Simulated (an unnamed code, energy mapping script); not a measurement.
# LiTiS2 in the alpha-NaFeO2 structure: exchange couplings from total energies, part 2 of 3

How strongly do the moments of LiTiS2 in the alpha-NaFeO2 structure couple under PBEsol+U (0.99 eV)? The plan is to run several orders and fit a Heisenberg model.

PBEsol with U = 0.99 eV on Ti d, ortho-atomic projectors; plane waves, U on orthogonalised atomic orbitals unless named otherwise, collinear spin, no spin–orbit coupling.

So far. Step 4 (Run 1 (parallel; cell A, 8 atoms)): The run ends ferromagnetic.

In doubt: warnings of the run leave room for a lower electronic state (step 5), so energies may not be the lowest and differences between runs may mislead.

### 5. Compensated +− start in cell A (8 atoms)

This order reverses 4 of the 6 neighbours at 3.51 Å and 4 of the 6 neighbours at 6.19 Å, counted for an average magnetic atom.

Input file input.yaml:

```yaml
crystal:
  lattice:
    - [-1.756498572, 3.042344771, -1.0e-09]
    - [-5.269495716, -3.042344771, 1.0e-09]
    - [1.756498572, 1.014114924, 5.848289079]
  atoms:
    - { symbol: Li, position: [0.5, 0.5, 0.0] }
    - { symbol: Li, position: [0.0, 0.0, 0.0] }
    - { symbol: Ti, position: [0.5, 0.0, 0.5], spin: 1.0 }
    - { symbol: Ti, position: [0.0, 0.5, 0.5], spin: -1.0 }
    - { symbol: S, position: [0.5, 0.747756873, 0.743270619] }
    - { symbol: S, position: [0.0, 0.247756873, 0.743270619] }
    - { symbol: S, position: [0.5, 0.252243127, 0.256729381] }
    - { symbol: S, position: [0.0, 0.752243127, 0.256729381] }
magnetization:
  spin_polarized: true
kpoints:
  mp_grid: { grid: [8, 5, 5] }
hamiltonian:
  xc: pbesol
  hubbard:
    sites:
      - { species: Ti, l: d, u_eff: 0.99 }
      - { site: 2, l: d, u_eff: 0.99, starting_ns: [{ spin: up, occupation_matrix: ti2_major }, { spin: down, occupation_matrix: ti2_minor }] }
      - { site: 3, l: d, u_eff: 0.99, starting_ns: [{ spin: up, occupation_matrix: ti2_minor }, { spin: down, occupation_matrix: ti2_major }] }
    projectors: ortho-atomic
    occupation_matrices:
      ti2_major:
        matrix:
          - [0.385, 0.0, 0.0, 0.0, 0.0]
          - [0.0, 0.404, 0.0, 0.0, 0.058]
          - [0.0, 0.0, 0.404, 0.058, 0.0]
          - [0.0, 0.0, 0.058, 0.325, 0.0]
          - [0.0, 0.058, 0.0, 0.0, 0.325]
      ti2_minor:
        matrix:
          - [0.116, 0.0, 0.0, 0.0, 0.0]
          - [0.0, 0.228, 0.0, 0.0, -0.077]
          - [0.0, 0.0, 0.228, -0.077, 0.0]
          - [0.0, 0.0, -0.077, 0.178, 0.0]
          - [0.0, -0.077, 0.0, 0.0, 0.178]
scf:
  occupations: { method: fermi_dirac, width: 0.05 }
output:
  eigenvalues: true
  write_density: true
  write_potential: true
  elf: true
  volumetric_format: npy
```

Command:

```console
> dft run input.yaml --threads 4 --pin off --max-ram 8192MiB --backend cpu --events-out ev --progress --plain --runs-dir out
```

Numbers of over 12 decimals in the logs are rounded to 6 here.

Log:

```text
[...]
Crystal: 8 atoms, lattice volume = 125.010 Å³
Basis set: ecut = 420 eV, 2463 PW (Γ)
Bands: 36, of which v1, the nominal top of the filled ones, is band 27 counted from 1 (26 counted from 0)
Symmetry: 4 space group operations
[...]
k-points: 65 of 200
[...]
Starting moments: Σ|m| = 2 μB on 2 of 8 sites
Starting magnetic order: antiferromagnet; a translation exchanges its spin sublattices: spin-degenerate at every k-point
[...]
the translation (0.5, 0.5, 0) carries every atom to within crystal.symmetry.tolerance of an atom of its element with the starting moment reversed, but both spin channels are solved: the dense FFT box has an odd point count along it
SCF iter   1: F=—  HF=-8903.607352 eV  |F-HF|=—  |Δ(HF+E_count)|=         —  Δρ=2.42e-2 (↑2.42e-2 ↓2.42e-2)  dr2=4.40e0  dr2_m=1.62e-1  M=0.000 μB ∫|m|=1.680 μB  β_m=0.30  ethr=3.10e-3  ⟨swp⟩=6.9  Hψ=21149  notcnv=0  defer=2
[...]
SCF iter  24: F=-8903.195442 eV  HF=-8903.195442 eV  |F-HF|=3.09e-11  |Δ(HF+E_count)|=   2.00e-9  Δρ=3.38e-7 (↑3.38e-7 ↓2.00e-7)  dr2=1.17e-10  dr2_m=7.15e-11  M=0.000 μB ∫|m|=1.009 μB  ethr=1.00e-12  ⟨swp⟩=1.0  Hψ=14370  notcnv=0
SCF 1 converged in 24 iterations: F = -8903.195442 eV  dr2 = 1.17e-10
[...]
point 1 (+, 4.0e-4 eV away): F - F(close) = -1.702e-5 eV
  point 2 (+, 1.6e-3 eV away): F - F(close) = -6.821e-5 eV
  point 3 (+, 6.4e-3 eV away): F - F(close) = -2.664e-4 eV
  point 4 (+, 2.6e-2 eV away): F - F(close) = -9.238e-4 eV
  point 5 (+, 1.0e-1 eV away): F - F(close) = -1.719e-3 eV
  point 6 (+, 4.1e-1 eV away): F - F(close) = +4.420e-3 eV
  point 7 (-, 6.4e-3 eV away): F - F(close) = -2.525e-4 eV
  point 8 (-, 2.6e-2 eV away): F - F(close) = -8.610e-4 eV
  point 9 (-, 1.0e-1 eV away): F - F(close) = -1.801e-3 eV
  point 10 (-, 4.1e-1 eV away): F - F(close) = -4.682e-4 eV
[...]
SCF 2 converged in 7 iterations: F = -8903.264383 eV  dr2 = 1.56e-8
WARN: the starting moments were not kept: 1 of 2 ended reversed and 1 kept their direction, counting a site from 0.1 of the cell's largest site moment. The largest reversed, site 3 (counted from 0, in the order of the report's site_moments_mub), started with -1.0 μB and closes at +6.7e-1 μB in its sphere. The starting moments cancel, and the net magnetisation is 1.8e0 μB in size, over 0.1 of its absolute magnetisatio [...]
WARN: The SCF behind a search for a lower state had not converged behind 30 iterations. Another took its place, and the run ends on its state or on one found behind it. That no lower state lies beside that one is not known: compare its free energy with those of runs from other starting moments or densities.
[...]
SCF converged after 7 iterations
Magnetization: 1.7680 μB (27.8840 up, 26.1160 down)
Absolute magnetization: 2.0052 μB (∫|ρ↑−ρ↓|, with the PAW one-centre terms)
[...]
Per-site moments (μB) at R_I (Å): [(-0.00297446, 1.040940), (-0.00297431, 1.040940), (0.672212, 1.021955), (0.672225, 1.021955), (-0.014899, 1.021955), (-0.014900, 1.021955), (-0.014899, 1.021955), (-0.014900, 1.021955)]
Free energy (F): -8903.264383 eV
[...]
Internal energy: -8903.242836 eV  (E = F + TS)
E sigma→0 (E₀):  -8903.253610 eV
Entropy (-TS):   -0.021547 eV (-2.693 meV/atom)
Fermi energy:    9.136750 eV
[...]
--- Specified on-site occupations, and those of the state reported ---
  electrons in the specified blocks: 5.5420 specified, 5.5394 found
[...]
--- Band table (eV; the first three rows and the last of 130) ---
  k-point 0 ↑: bands = [... 23 lower, 7.5811, 7.7982, 7.7993, 8.0042, 8.7015, 8.7231, 9.1943, 9.7741, ... 5 higher]
  k-point 1 ↑: bands = [... 23 lower, 6.8798, 7.7399, 7.7412, 8.1967, 8.7097, 8.7313, 9.3659, 9.7736, ... 5 higher]
  k-point 2 ↑: bands = [... 23 lower, 6.5257, 7.6509, 7.6521, 8.4467, 8.7139, 8.7355, 9.4632, 9.7726, ... 5 higher]
  k-point 64 ↓: bands = [... 23 lower, 5.9227, 6.3634, 6.3634, 9.2960, 9.2960, 10.6996, 10.6997, 11.0798, ... 5 higher]
Occupation matrices written to <dir>
```

Wall time 1.7 min (4 threads of Arm Neoverse V2, shared host); peak memory 1.9 GiB.

Spin moment in the sphere by atom:

| atom | spin moment in the sphere (μB) |
| --- | --- |
| Li1 | -0.003 |
| Li2 | -0.003 |
| Ti3 | 0.672 |
| Ti4 | 0.672 |
| S5 | -0.015 |
| S6 | -0.015 |
| S7 | -0.015 |
| S8 | -0.015 |

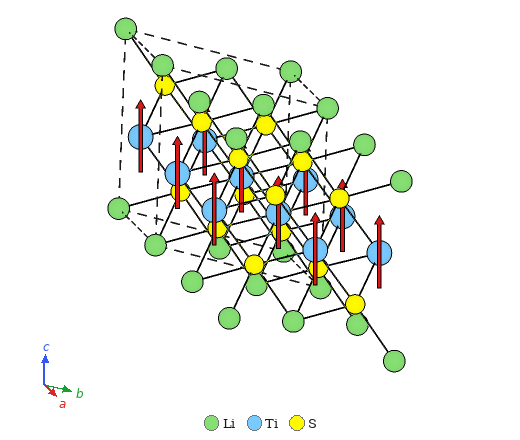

Spin moment in the sphere as arrows, the longest 0.672 μB. Up and down stand for the sign. Arrows give size and sign along the axis of quantisation, drawn up and down the page. 3×1×1 cells are drawn. Some periodic images of atoms are drawn too.

The run ends ferromagnetic, not as typed: a moment turned or collapsed in the SCF or in the program's search for a lower state.

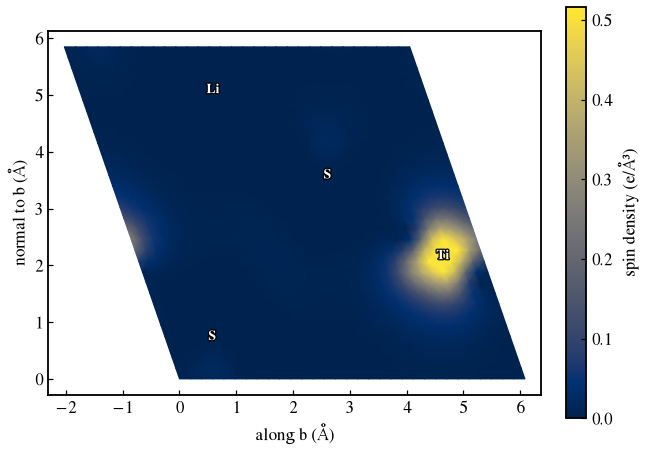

Spin density in the bc plane at fractional x = 0.000, with atoms of Li and Ti and S within 0.2 Å of it. The map starts off the cell's origin, so that atoms lie inside it.

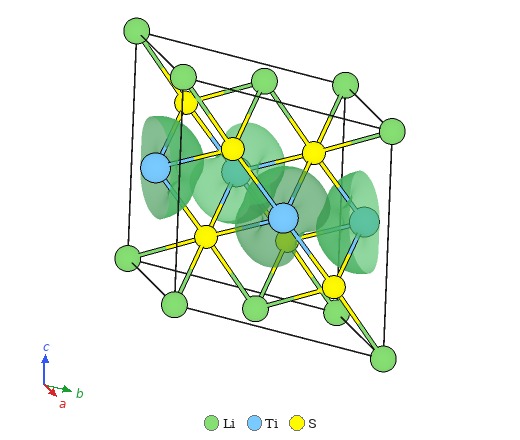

Surface of spin density = 0.028 e/Å³, which holds about 70 % of the integral of its size.

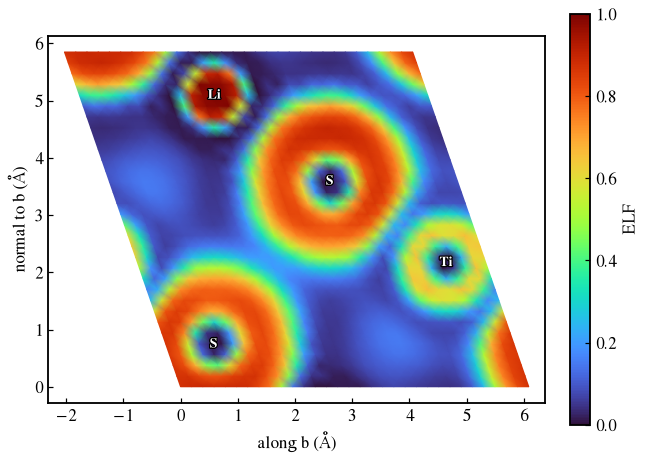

ELF in the bc plane at fractional x = 0.000, with atoms of Li and Ti and S within 0.2 Å of it. It is the smooth field of the valence electrons, not physical close to the nuclei. The map starts off the cell's origin, so that atoms lie inside it.

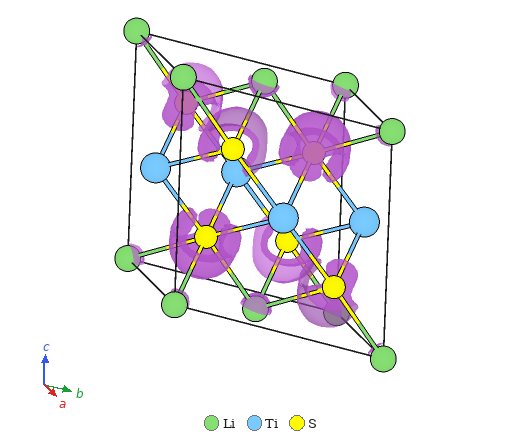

Surface of ELF = 0.85.

### 6. Run 3 (parallel; cell B, 12 atoms)

The parallel order again, as the reference for this cell.

Input file input.yaml:

```yaml
crystal:
  lattice:
    - [1.756498572, -3.042344771, 1.0e-09]
    - [-1.756498572, -1.014114924, -5.848289079]
    - [7.025994288, 6.084689542, -2.0e-09]
  atoms:
    - { symbol: Li, position: [0.0, 0.0, 0.0] }
    - { symbol: Li, position: [0.666666667, 0.0, 0.333333333] }
    - { symbol: Li, position: [0.333333333, 0.0, 0.666666667] }
    - { symbol: Ti, position: [0.833333333, 0.5, 0.666666667], spin: 1.0 }
    - { symbol: Ti, position: [0.5, 0.5, 0.0], spin: 1.0 }
    - { symbol: Ti, position: [0.166666667, 0.5, 0.333333333], spin: 1.0 }
    - { symbol: S, position: [0.917414376, 0.256729381, 0.834828751] }
    - { symbol: S, position: [0.584081042, 0.256729381, 0.168162085] }
    - { symbol: S, position: [0.250747709, 0.256729381, 0.501495418] }
    - { symbol: S, position: [0.749252291, 0.743270619, 0.498504582] }
    - { symbol: S, position: [0.415918958, 0.743270619, 0.831837915] }
    - { symbol: S, position: [0.082585624, 0.743270619, 0.165171249] }
magnetization:
  spin_polarized: true
kpoints:
  mp_grid: { grid: [8, 5, 8] }
hamiltonian:
  xc: pbesol
  hubbard:
    sites:
      - { species: Ti, l: d, u_eff: 0.99 }
      - { site: 3, l: d, u_eff: 0.99, starting_ns: [{ spin: up, occupation_matrix: ti2_major }, { spin: down, occupation_matrix: ti2_minor }] }
      - { site: 4, l: d, u_eff: 0.99, starting_ns: [{ spin: up, occupation_matrix: ti2_major }, { spin: down, occupation_matrix: ti2_minor }] }
      - { site: 5, l: d, u_eff: 0.99, starting_ns: [{ spin: up, occupation_matrix: ti2_major }, { spin: down, occupation_matrix: ti2_minor }] }
    projectors: ortho-atomic
    occupation_matrices:
      ti2_major:
        matrix:
          - [0.385, 0.0, 0.0, 0.0, 0.0]
          - [0.0, 0.404, 0.0, 0.0, 0.058]
          - [0.0, 0.0, 0.404, 0.058, 0.0]
          - [0.0, 0.0, 0.058, 0.325, 0.0]
          - [0.0, 0.058, 0.0, 0.0, 0.325]
      ti2_minor:
        matrix:
          - [0.116, 0.0, 0.0, 0.0, 0.0]
          - [0.0, 0.228, 0.0, 0.0, -0.077]
          - [0.0, 0.0, 0.228, -0.077, 0.0]
          - [0.0, 0.0, -0.077, 0.178, 0.0]
          - [0.0, -0.077, 0.0, 0.0, 0.178]
scf:
  occupations: { method: fermi_dirac, width: 0.05 }
output:
  eigenvalues: true
```

Log:

```text
[...]
Crystal: 12 atoms, lattice volume = 187.515 Å³
Basis set: ecut = 420 eV, 3667 PW (Γ)
Bands: 54, of which v1, the nominal top of the filled ones, is band 41 counted from 1 (40 counted from 0)
Symmetry: 12 space group operations
[...]
k-points: 93 of 320
[...]
Starting moments: Σ|m| = 3 μB on 3 of 12 sites
[...]
k-point 0 ↑: bands = [... 37 lower, 7.7983, 7.7990, 8.4772, 8.4772, 8.7074, 8.7215, 9.1901, 9.6575, ... 9 higher]
  k-point 1 ↑: bands = [... 37 lower, 7.6342, 7.7254, 8.3240, 8.6129, 8.7823, 8.7846, 9.2189, 9.6136, ... 9 higher]
  k-point 2 ↑: bands = [... 37 lower, 7.5583, 7.5771, 8.1705, 8.7237, 8.8597, 8.9608, 9.3031, 9.5591, ... 9 higher]
  k-point 92 ↓: bands = [... 37 lower, 6.2759, 6.3635, 8.9762, 9.3657, 9.8993, 10.3715, 10.5710, 10.7357, ... 9 higher]
Occupation matrices written to <dir>
[key lines of the parts left out:]
SCF converged after 14 iterations
Magnetization: 2.6538 μB (41.8269 up, 39.1731 down)
Free energy (F): -13354.895695 eV
Fermi energy:    9.141848 eV
```

The job ended after 42 s (4 threads; peak memory 1.8 GiB; 2.7 min of CPU time).

The run ends ferromagnetic. For each magnetic atom its energy differs from the parallel run of the first cell by 0.62 meV, an error that one common reference would have brought in.

### 7. Uncompensated ++− start in cell B (12 atoms)

This order reverses 2.67 of the 6 neighbours at 3.51 Å and 2.67 of the 6 neighbours at 6.19 Å, counted for an average magnetic atom.

Changes to input.yaml since step 6:

```diff
@@ -11,3 +11,3 @@
     - { symbol: Ti, position: [0.5, 0.5, 0.0], spin: 1.0 }
-    - { symbol: Ti, position: [0.166666667, 0.5, 0.333333333], spin: 1.0 }
+    - { symbol: Ti, position: [0.166666667, 0.5, 0.333333333], spin: -1.0 }
     - { symbol: S, position: [0.917414376, 0.256729381, 0.834828751] }
@@ -29,3 +29,3 @@
       - { site: 4, l: d, u_eff: 0.99, starting_ns: [{ spin: up, occupation_matrix: ti2_major }, { spin: down, occupation_matrix: ti2_minor }] }
-      - { site: 5, l: d, u_eff: 0.99, starting_ns: [{ spin: up, occupation_matrix: ti2_major }, { spin: down, occupation_matrix: ti2_minor }] }
+      - { site: 5, l: d, u_eff: 0.99, starting_ns: [{ spin: up, occupation_matrix: ti2_minor }, { spin: down, occupation_matrix: ti2_major }] }
     projectors: ortho-atomic
```

Log:

```text
[...]
Crystal: 12 atoms, lattice volume = 187.515 Å³
Basis set: ecut = 420 eV, 3667 PW (Γ)
Bands: 54, of which v1, the nominal top of the filled ones, is band 41 counted from 1 (40 counted from 0)
Symmetry: 4 space group operations
[...]
k-points: 93 of 320
[...]
Starting moments: Σ|m| = 3 μB on 3 of 12 sites
[...]
k-point 0 ↑: bands = [... 37 lower, 7.7983, 7.7990, 8.4771, 8.4771, 8.7074, 8.7214, 9.1902, 9.6575, ... 9 higher]
  k-point 1 ↑: bands = [... 37 lower, 7.6342, 7.7254, 8.3240, 8.6128, 8.7822, 8.7845, 9.2191, 9.6135, ... 9 higher]
  k-point 2 ↑: bands = [... 37 lower, 7.5583, 7.5771, 8.1705, 8.7236, 8.8596, 8.9607, 9.3032, 9.5591, ... 9 higher]
  k-point 92 ↓: bands = [... 37 lower, 6.2759, 6.3635, 8.9761, 9.3656, 9.8993, 10.3715, 10.5710, 10.7358, ... 9 higher]
Occupation matrices written to <dir>
[key lines of the parts left out:]
SCF converged after 64 iterations
Magnetization: 2.6538 μB (41.8269 up, 39.1731 down)
Free energy (F): -13354.895695 eV
Fermi energy:    9.141849 eV
```

Run time: 8.3 min. Hardware: 4 threads; peak memory 4.4 GiB.

The run ends ferromagnetic, not as typed: a moment turned or collapsed in the SCF or in the program's search for a lower state.

### 8. Parallel start in cell C (8 atoms)

A new cell needs its own zero of energy.

Input file input.yaml:

```yaml
crystal:
  lattice:
    - [1.756498572, -3.042344771, 1.0e-09]
    - [3.512997144, 0.0, 0.0]
    - [1.756498572, -1.014114923, 11.696578159]
  atoms:
    - { symbol: Li, position: [0.0, 0.0, 0.0] }
    - { symbol: Li, position: [0.5, 0.5, 0.5] }
    - { symbol: Ti, position: [0.75, 0.75, 0.75], spin: 1.0 }
    - { symbol: Ti, position: [0.25, 0.25, 0.25], spin: 1.0 }
    - { symbol: S, position: [0.876121564, 0.876121564, 0.37163531] }
    - { symbol: S, position: [0.376121564, 0.376121564, 0.871635309] }
    - { symbol: S, position: [0.623878436, 0.623878436, 0.12836469] }
    - { symbol: S, position: [0.123878437, 0.123878437, 0.62836469] }
magnetization:
  spin_polarized: true
kpoints:
  mp_grid: { grid: [9, 9, 9] }
hamiltonian:
  xc: pbesol
  hubbard:
    sites:
      - { species: Ti, l: d, u_eff: 0.99 }
      - { site: 2, l: d, u_eff: 0.99, starting_ns: [{ spin: up, occupation_matrix: ti2_major }, { spin: down, occupation_matrix: ti2_minor }] }
      - { site: 3, l: d, u_eff: 0.99, starting_ns: [{ spin: up, occupation_matrix: ti2_major }, { spin: down, occupation_matrix: ti2_minor }] }
    projectors: ortho-atomic
    occupation_matrices:
      ti2_major:
        matrix:
          - [0.385, 0.0, 0.0, 0.0, 0.0]
          - [0.0, 0.404, 0.0, 0.0, 0.058]
          - [0.0, 0.0, 0.404, 0.058, 0.0]
          - [0.0, 0.0, 0.058, 0.325, 0.0]
          - [0.0, 0.058, 0.0, 0.0, 0.325]
      ti2_minor:
        matrix:
          - [0.116, 0.0, 0.0, 0.0, 0.0]
          - [0.0, 0.228, 0.0, 0.0, -0.077]
          - [0.0, 0.0, 0.228, -0.077, 0.0]
          - [0.0, 0.0, -0.077, 0.178, 0.0]
          - [0.0, -0.077, 0.0, 0.0, 0.178]
scf:
  occupations: { method: fermi_dirac, width: 0.05 }
output:
  eigenvalues: true
```

Log:

```text
[...]
Crystal: 8 atoms, lattice volume = 125.010 Å³
Basis set: ecut = 420 eV, 2439 PW (Γ)
Bands: 36, of which v1, the nominal top of the filled ones, is band 27 counted from 1 (26 counted from 0)
Symmetry: 24 space group operations
[...]
k-points: 85 of 729
[...]
Starting moments: Σ|m| = 2 μB on 2 of 8 sites
[...]
k-point 0 ↑: bands = [... 23 lower, 7.6369, 7.7989, 7.7989, 8.7099, 8.7099, 8.7221, 8.7221, 9.1906, ... 5 higher]
  k-point 1 ↑: bands = [... 23 lower, 7.6415, 7.7937, 7.7937, 8.7108, 8.7108, 8.7222, 8.7222, 9.2132, ... 5 higher]
  k-point 2 ↑: bands = [... 23 lower, 7.6550, 7.7789, 7.7789, 8.7132, 8.7132, 8.7223, 8.7223, 9.2675, ... 5 higher]
  k-point 84 ↓: bands = [... 23 lower, 5.6635, 6.0080, 6.0173, 10.3608, 10.3635, 10.6298, 10.6370, 10.7093, ... 5 higher]
Occupation matrices written to <dir>
[key lines of the parts left out:]
SCF converged after 14 iterations
Magnetization: 1.7888 μB (27.8944 up, 26.1056 down)
Free energy (F): -8903.260708 eV
Fermi energy:    9.137377 eV
```

Wall time 15 s (4 threads); peak memory 0.99 GiB; 59 s of CPU time.

The run ends ferromagnetic. For each magnetic atom its energy differs from the parallel run of the first cell by 2.86 meV, an error that one common reference would have brought in.

### 9. Order 6: compensated +−, cell C of 8 atoms

This order reverses 0 of the 6 neighbours at 3.51 Å and 6 of the 6 neighbours at 6.19 Å, counted for an average magnetic atom.

Changes to input.yaml since step 8:

```diff
@@ -9,3 +9,3 @@
     - { symbol: Ti, position: [0.75, 0.75, 0.75], spin: 1.0 }
-    - { symbol: Ti, position: [0.25, 0.25, 0.25], spin: 1.0 }
+    - { symbol: Ti, position: [0.25, 0.25, 0.25], spin: -1.0 }
     - { symbol: S, position: [0.876121564, 0.876121564, 0.37163531] }
@@ -24,3 +24,3 @@
       - { site: 2, l: d, u_eff: 0.99, starting_ns: [{ spin: up, occupation_matrix: ti2_major }, { spin: down, occupation_matrix: ti2_minor }] }
-      - { site: 3, l: d, u_eff: 0.99, starting_ns: [{ spin: up, occupation_matrix: ti2_major }, { spin: down, occupation_matrix: ti2_minor }] }
+      - { site: 3, l: d, u_eff: 0.99, starting_ns: [{ spin: up, occupation_matrix: ti2_minor }, { spin: down, occupation_matrix: ti2_major }] }
     projectors: ortho-atomic
```

Log:

```text
[...]
Crystal: 8 atoms, lattice volume = 125.010 Å³
Basis set: ecut = 420 eV, 2439 PW (Γ)
Bands: 36, of which v1, the nominal top of the filled ones, is band 27 counted from 1 (26 counted from 0)
Symmetry: 12 space group operations
[...]
k-points: 85 of 729
[...]
Starting moments: Σ|m| = 2 μB on 2 of 8 sites
[...]
k-point 0 ↑: bands = [... 23 lower, 7.6358, 7.7964, 7.7964, 8.7020, 8.7020, 9.2921, 9.8387, 9.8387, ... 5 higher]
  k-point 1 ↑: bands = [... 23 lower, 7.6405, 7.7913, 7.7913, 8.7025, 8.7025, 9.3043, 9.8393, 9.8393, ... 5 higher]
  k-point 2 ↑: bands = [... 23 lower, 7.6540, 7.7770, 7.7770, 8.7037, 8.7037, 9.3325, 9.8407, 9.8407, ... 5 higher]
  k-point 84 ↓: bands = [... 23 lower, 5.6404, 5.9511, 5.9868, 9.3715, 9.6750, 9.6953, 10.4378, 10.6759, ... 5 higher]
Occupation matrices written to <dir>
[key lines of the parts left out:]
SCF converged after 16 iterations
Magnetization: -0.0000 μB (27.0000 up, 27.0000 down)
Free energy (F): -8903.263863 eV
Fermi energy:    9.140845 eV
```

The job ended after 19 s (4 threads; peak memory 1 GiB; 76 s of CPU time).

The run ends antiferromagnetic, 1.17 meV a magnetic atom below the parallel order of its cell (energies taken at zero occupation width, not the printed F).

[end of part 2 of 3]

[Logs and program files are shortened in this print: banners, set-up blocks, solver, clock and traceback lines can be left out without a mark of their own.]

[Logs are printed without paths, hosts, clocks, repeated set-up lines and the standing remarks that a program may print on its own settings, such as how far it seeks lower states.]

[Hosts, paths, dates, database ids (printed as entryN), source tags and the programs' standing remarks are cut or masked in the printed files.]

[Where a cell is said to come from a database of computed structures, the database is the Materials Project.]
